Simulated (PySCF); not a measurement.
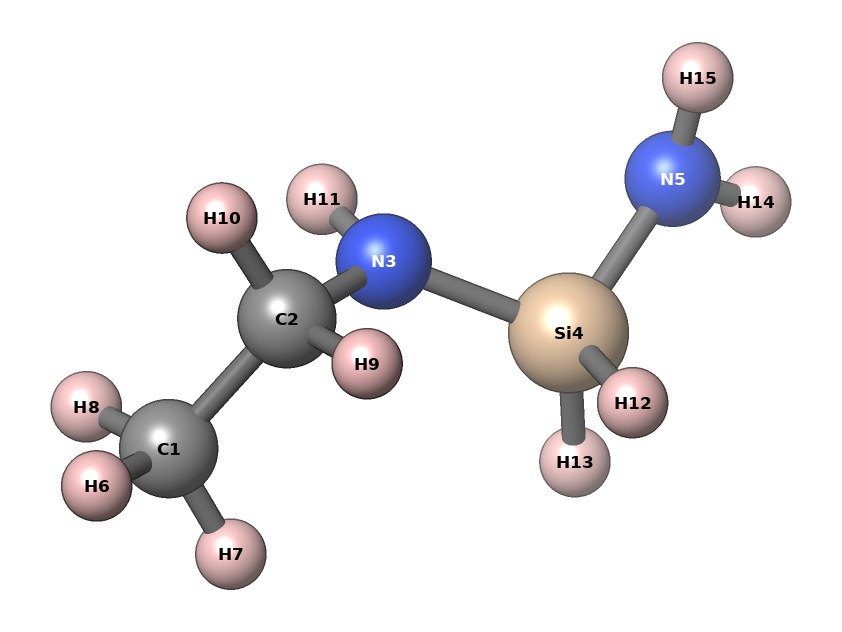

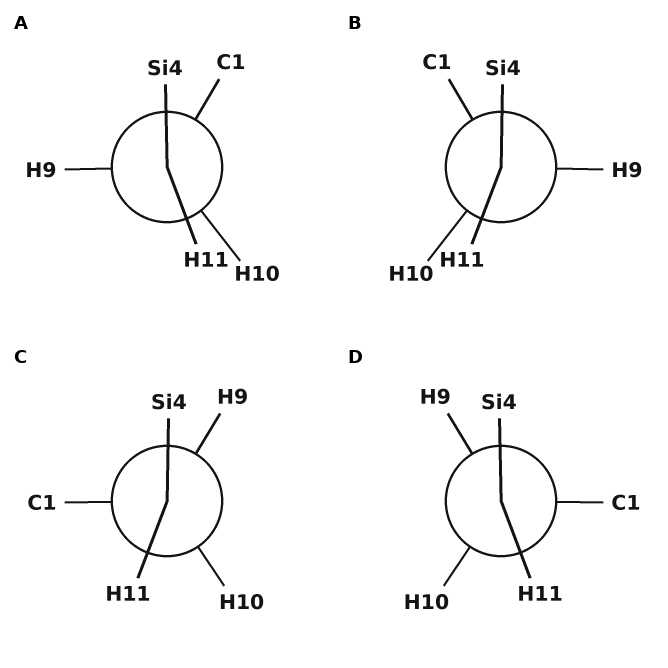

Atoms fade into the background with distance from the viewer. Bonds that would overlap in a projection are set slightly apart. Computed geometry: PBE0-D3(BJ)/def2-SVP optimisation. No frequency run is at hand to confirm it as a minimum.

Question: Which Newman projection shows the view along N3–C2, with N3 in front?

Answer: C. The torsion angle Si4–N3–C2–C1 is −92°, about perpendicular.

Run time: the PBE0-D3(BJ)/def2-SVP geometry optimisation behind this (15 atoms in its input) took 60 s (wall time) on one thread of Intel Xeon Platinum 8259CL, with a peak memory of 0.52 GiB. The host was shared with other jobs.
